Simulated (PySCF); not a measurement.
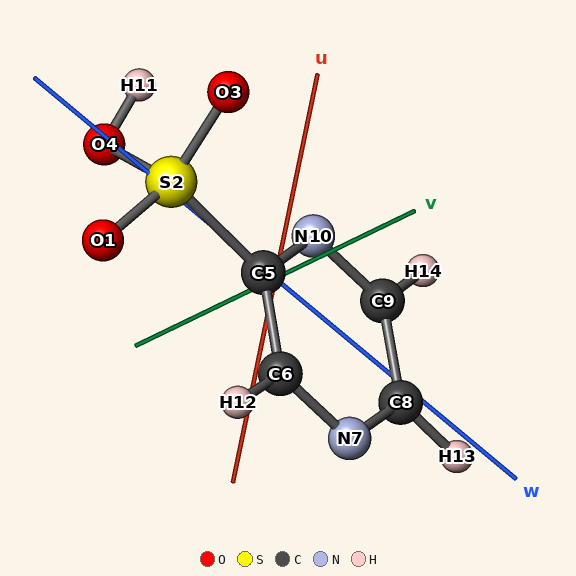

The lines u, v and w are the principal axes of the static dipole polarisability. The geometry was computed by an optimisation with GFN2-xTB. No frequency run is at hand to confirm it as a minimum. Method: PBE0/def2-SVPD (PySCF 2.14.0).

Along which axis is the molecule most polarisable, and along which least?

Most along w (nearly parallel to the C9–N10 bond), least along v.

Give the three principal values.

u 87.6, v 59.2, w 113.6 bohr³; mean 86.8, anisotropy 47.1 bohr³.

The TDDFT PBE0/def2-SVPD run behind this (14 atoms in its input) took 78 s on one thread of Intel Xeon at 2.7 GHz, with a peak memory of 0.98 GiB. The host was shared with other jobs.
